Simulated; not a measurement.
# Cr(110) / 4.5 Å / 3 layers V(110) / 5.5 Å / Cr(110) under bias, part 2 of 2

Does scattering inside the middle film matter for Cr(110) / 4.5 Å / 3 layers V(110) / 5.5 Å / Cr(110)?

unnamed code; plane-wave DFT, PBE, PAW files; density and current solved under bias between two reservoirs (Landauer), atoms on ideal sites; PAW set soft_1.

So far. Step 2 (With a voltage probe of 100 meV): The biased cycles converged, and the potential of a lead differs from one period to the next by at most 60 meV, more than the few hundredths of an eV wanted.

### 3. Coherent transport alone

The probe is taken away, which leaves coherent transport: elastic scattering and the film's resonances stay, the loss of phase and energy in the film goes, and states bound in the film are filled by rule, by the side they lie on.

The input, input.yaml:

```yaml
crystal:
  lattice:
    - [1.44195, -2.0392252463, 0.0]
    - [1.44195, 2.0392252463, 0.0]
    - [0.0, 0.0, 73.5744790611]
  atoms:
    - { symbol: Cr, position: [0.0, 0.0, 0.0951416862] }
    - { symbol: Cr, position: [0.5, 0.5, 0.1228581617] }
    - { symbol: Cr, position: [0.0, 0.0, 0.1505746372] }
    - { symbol: Cr, position: [0.5, 0.5, 0.1782911127] }
    - { symbol: Cr, position: [0.0, 0.0, 0.2060075882] }
    - { symbol: Cr, position: [0.5, 0.5, 0.2337240637] }
    - { symbol: Cr, position: [0.0, 0.0, 0.2614405392] }
    - { symbol: Cr, position: [0.5, 0.5, 0.2891570147] }
    - { symbol: Cr, position: [0.0, 0.0, 0.3168734902] }
    - { symbol: Cr, position: [0.5, 0.5, 0.3445899657] }
    - { symbol: Cr, position: [0.0, 0.0, 0.3723064412] }
    - { symbol: Cr, position: [0.5, 0.5, 0.4000229167] }
    - { symbol: V, position: [0.0, 0.0, 0.4611854293] }
    - { symbol: V, position: [0.5, 0.5, 0.4932041653] }
    - { symbol: V, position: [0.0, 0.0, 0.5252229013] }
    - { symbol: Cr, position: [0.5, 0.5, 0.5999770833] }
    - { symbol: Cr, position: [0.0, 0.0, 0.6276935588] }
    - { symbol: Cr, position: [0.5, 0.5, 0.6554100343] }
    - { symbol: Cr, position: [0.0, 0.0, 0.6831265098] }
    - { symbol: Cr, position: [0.5, 0.5, 0.7108429853] }
    - { symbol: Cr, position: [0.0, 0.0, 0.7385594608] }
    - { symbol: Cr, position: [0.5, 0.5, 0.7662759363] }
    - { symbol: Cr, position: [0.0, 0.0, 0.7939924118] }
    - { symbol: Cr, position: [0.5, 0.5, 0.8217088873] }
    - { symbol: Cr, position: [0.0, 0.0, 0.8494253628] }
    - { symbol: Cr, position: [0.5, 0.5, 0.8771418383] }
    - { symbol: Cr, position: [0.0, 0.0, 0.9048583138] }
kpoints:
  mp_grid: { grid: [8, 8, 1] }
hamiltonian:
  xc: pbe
  pseudopotentials: { kind: paw, paw: { folder: soft_1 } }
scf:
  occupations: { method: fermi_dirac, width: 0.1 }
  max_iter: 80
output:
  current_voltage:
    leads: [[5, 7], [20, 22]]
    bias: [0.5]
    kmesh: [16, 16]
    de: 0.036
    electrode_ends: [11, 15]
  write_potential: true
  write_density: true
  volumetric_format: npy
```

On the command line:

```
$ dft run input.yaml --threads 4 --pin off --max-ram 15360MiB --backend cpu --events-out ev --progress --plain --runs-dir out
```

Numbers of over 12 decimals in the logs are rounded to 6 here.

What it wrote:

```text
[...]
Crystal: 27 atoms, lattice volume = 432.686 Å³
Basis set: ecut = 420 eV, 8395 PW (Γ)
Bands: 225, of which v1, the nominal top of the filled ones, is band 188 counted from 1 (187 counted from 0)
Symmetry: 4 space group operations
[...]
k-points: 21 of 64
[...]
SCF iter   1: F=—  HF=-89853.281909 eV  |F-HF|=—  |Δ(HF+E_count)|=         —  Δρ=2.81e-1  dr2=8.87e3  ethr=3.10e-3  ⟨swp⟩=8.6  Hψ=20881  notcnv=0
[...]
SCF iter  16: F=-89796.285929 eV  HF=-89796.285929 eV  |F-HF|=8.77e-9  |Δ(HF+E_count)|=   1.20e-8  Δρ=6.08e-7  dr2=1.06e-8  ethr=2.67e-11  ⟨swp⟩=10.3  Hψ=17246  notcnv=0
SCF 1 converged in 16 iterations: F = -89796.285929 eV  dr2 = 1.06e-8
[...]
bias +0 V, iteration  1: dr2 3.39e-2 eV, mean Fermi level 12.8606 eV
bias +0 V, iteration  2: dr2 7.26e-3 eV, mean Fermi level 12.8673 eV
bias +0 V, iteration  3: dr2 5.84e-4 eV, mean Fermi level 12.8635 eV
bias +0 V, iteration  4: dr2 7.43e-5 eV, mean Fermi level 12.8638 eV
bias +0 V, iteration  5: dr2 8.47e-6 eV, mean Fermi level 12.8639 eV
bias +0 V, iteration  6: dr2 7.70e-7 eV, mean Fermi level 12.8640 eV
bias +0 V, iteration  7: dr2 1.10e-7 eV, mean Fermi level 12.8641 eV
bias +0 V, iteration  8: dr2 1.05e-8 eV, mean Fermi level 12.8641 eV
bias +0.5 V, iteration  1: dr2 9.60e2 eV, mean Fermi level 12.8232 eV
bias +0.5 V, iteration  2: dr2 1.68e2 eV, mean Fermi level 12.8563 eV
bias +0.5 V, iteration  3: dr2 5.23e0 eV, mean Fermi level 12.8375 eV
bias +0.5 V, iteration  4: dr2 2.04e-1 eV, mean Fermi level 12.8603 eV
bias +0.5 V, iteration  5: dr2 6.78e-3 eV, mean Fermi level 12.8575 eV
bias +0.5 V, iteration  6: dr2 4.79e-3 eV, mean Fermi level 12.8576 eV
bias +0.5 V, iteration  7: dr2 3.44e-3 eV, mean Fermi level 12.8580 eV
bias +0.5 V, iteration  8: dr2 1.47e-3 eV, mean Fermi level 12.8579 eV
bias +0.5 V, iteration  9: dr2 9.36e-5 eV, mean Fermi level 12.8577 eV
bias +0.5 V, iteration 10: dr2 2.00e-4 eV, mean Fermi level 12.8576 eV
bias +0.5 V, iteration 11: dr2 3.15e-4 eV, mean Fermi level 12.8575 eV
bias +0.5 V, iteration 12: dr2 7.80e-5 eV, mean Fermi level 12.8576 eV
bias +0.5 V, iteration 13: dr2 1.29e-5 eV, mean Fermi level 12.8576 eV
bias +0.5 V, iteration 14: dr2 2.26e-6 eV, mean Fermi level 12.8576 eV
bias +0.5 V, iteration 15: dr2 1.01e-6 eV, mean Fermi level 12.8576 eV
bias +0.5 V, iteration 16: dr2 1.11e-7 eV, mean Fermi level 12.8576 eV
bias +0.5 V, iteration 17: dr2 4.70e-9 eV, mean Fermi level 12.8576 eV
transmission: 335 of 3285 steps passed
transmission: 658 of 3285 steps passed
[...]
transmission: 3285 of 3285 steps passed
[...]
SCF converged after 16 iterations
Free energy (F): -89796.285929 eV
[...]
Internal energy: -89795.478232 eV  (E = F + TS)
E sigma→0 (E₀):  -89795.882080 eV
Entropy (-TS):   -0.807696 eV (-29.915 meV/atom)
Fermi energy:    12.859044 eV
[...]
--- Band table (eV; the first three rows and the last of 21) ---
  k-point 0: bands = [... 184 lower, 12.2612, 12.3724, 12.4205, 12.4218, 12.4576, 12.5131, 12.7152, 12.7161, ... 70 higher]
  k-point 1: bands = [... 184 lower, 12.3113, 12.3151, 12.3398, 12.4183, 12.4517, 12.4985, 12.4990, 12.5954, ... 70 higher]
  k-point 2: bands = [... 184 lower, 11.9196, 12.1983, 12.3262, 12.3739, 12.5335, 13.2406, 13.2459, 13.2461, ... 70 higher]
  k-point 20: bands = [... 184 lower, 13.4440, 13.6193, 13.6194, 13.7654, 13.7655, 13.7786, 13.8247, 13.8270, ... 70 higher]
--- Current–voltage curve ---
[...]
electrodes : end at 29.43 and 44.14 Å
  density    : 503 bands, filled at a thermal energy of 1.000e-1 eV; current at 300 K
[...]
At 0 V the conductance is 3.8493e-6 S, 6.5454e13 S/m².
  At 0.5 V, more electrons lie in bound states, which couple to no lead and are filled by their side, than have moved since 0 V: before a thin film that holds them the field can be low. See output.current_voltage.electrode_ends.
```

Run time: 19 min. Hardware: 4 threads of Arm Neoverse V2, shared host; peak memory 7 GiB.

This step gave:

```
conductance at 0 V                        : 6.55e13 S/m²
conductance at 0 V per cell               : 0.04968 G₀
current at 0.5 V                          : 9.09e-7 A
voltage drop at 0.5 V                     : 0.4840 V
I/V at the lowest positive bias, per cell : 0.02347 G₀
```

Cell area 5.881 Å². Table of current through one cell, I by bias:

| bias (V) | current through one cell, I (μA) |
| --- | --- |
| 0.000 | 0 |
| 0.500 | 0.909 |

Curves for up to five of the biases; the window between the two Fermi levels is ±V/2. Table of transmission per spin, zone mean by energy, zero at the mean Fermi level; read off at these points:

| energy (eV) | 0 V | 0.5 V |
| --- | --- | --- |
| -0.540 | - | 0.0483 |
| -0.468 | - | 0.0358 |
| -0.360 | - | 0.0284 |
| -0.288 | 0.0343 | 0.0273 |
| -0.216 | 0.0342 | 0.0206 |
| -0.108 | 0.0331 | 0.0191 |
| -0.036 | 0.0468 | 0.0174 |
| 0.000 | 0.0495 | 0.0196 |
| 0.036 | 0.0580 | 0.0258 |
| 0.108 | 0.0372 | 0.0270 |
| 0.216 | 0.0201 | 0.0346 |
| 0.288 | 0.0300 | 0.0220 |
| 0.360 | - | 0.0248 |
| 0.468 | - | 0.0219 |
| 0.540 | - | 0.0171 |

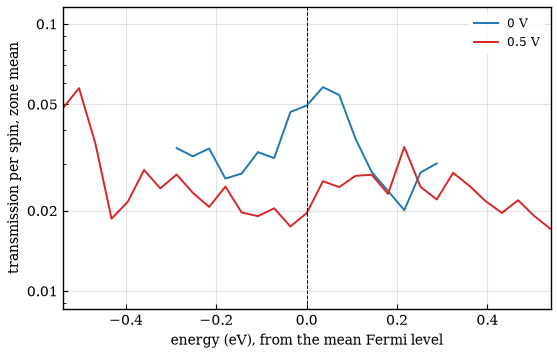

Transmission per spin, zone mean against energy.

The open channels of the leads at 0 V, zone mean by energy, zero at the Fermi level:

| energy (eV) | channels left | channels right |
| --- | --- | --- |
| -0.288 | 0.875 | 0.875 |
| -0.252 | 0.797 | 0.797 |
| -0.216 | 0.797 | 0.797 |
| -0.180 | 0.781 | 0.781 |
| -0.144 | 0.797 | 0.797 |
| -0.108 | 0.719 | 0.734 |
| -0.072 | 0.672 | 0.688 |
| -0.036 | 0.812 | 0.812 |
| 0.000 | 0.844 | 0.844 |
| 0.036 | 0.891 | 0.891 |
| 0.072 | 0.883 | 0.883 |
| 0.108 | 0.891 | 0.891 |
| 0.144 | 0.883 | 0.883 |
| 0.180 | 0.977 | 0.977 |
| 0.216 | 0.961 | 0.961 |
| 0.252 | 0.977 | 0.977 |
| 0.288 | 1.09 | 1.09 |

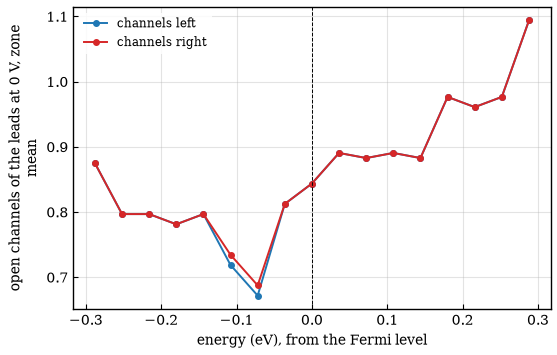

Open channels of the leads at 0 V, zone mean, plotted against energy.

Table of Hartree potential energy less that at 0 V, planar mean, 0.5 V by z:

| z (Å) | Hartree potential energy less that at 0 V, planar mean, 0.5 V (eV) |
| --- | --- |
| 0 | -0.00857 |
| 5 | 0.229 |
| 10 | 0.243 |
| 15 | 0.241 |
| 20 | 0.234 |
| 25 | 0.234 |
| 30 | 0.230 |
| 35 | 0.115 |
| 40 | -0.115 |
| 45 | -0.248 |
| 50 | -0.250 |
| 55 | -0.250 |
| 60 | -0.255 |
| 65 | -0.256 |
| 70 | -0.184 |

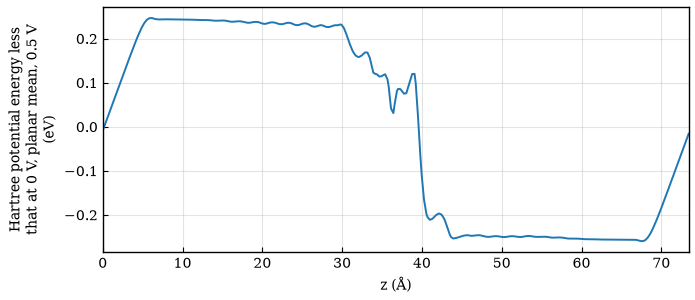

Hartree potential energy less that at 0 V, planar mean, 0.5 V, plotted against z.

The conductance at 0 V is 6.5e13 S/m², 29 % under the 9.2e13 S/m² of the last finished run.

### 4. Summary of results

| Property | Result |
| --- | --- |
| conductance at 0 V, with the probe | 9.2e13 S/m² |
| current density at 0.5 V, with the probe | 3.48e13 A/m² |
| voltage drop at 0.5 V, with the probe | 0.472 V |

In words: With the voltage probe the junction passes 3.5e13 A/m² at 0.5 V and has a conductance of 9.2e13 S/m² at 0 V. With 0.070 G0 per surface cell the junction lies between tunnelling and contact. 94.4 % of the bias falls between the cuts in the two leads at 0.5 V, the rest at the reservoirs. The conductance at 0 V is 1.3 times I/V at 0.5 V: with the probe the transmission lists the coherent part alone, so this isn't traced here. The leads' potential fails to repeat by up to 60 meV, more than the few hundredths of an eV wanted. On every other k-point the current with the probe differs by up to 9.6 % (at 0.5 V), a sign, though no proof, that the mesh serves. On every other k-point the current without the probe differs by up to 29 % (at 0.5 V), so the mesh isn't converged. With the voltage probe the current at 0.5 V is 2.25 times that of coherent transport alone; a probe lets electrons enter the film and leave at another wavevector and energy, and it also changes the film's filling under bias. The runs have no spin polarisation, although Cr can order magnetically, which would change the channels. V(110) is compressed by 4.7 % in plane to fit Cr(110), at its own atomic volume.

[Logs are printed without paths, hosts, clocks, repeated set-up lines and the standing remarks that a program may print on its own settings, such as how far it seeks lower states.]

[Hosts, paths, dates, database ids (printed as entryN), source tags and the programs' standing remarks are cut or masked in the printed files.]
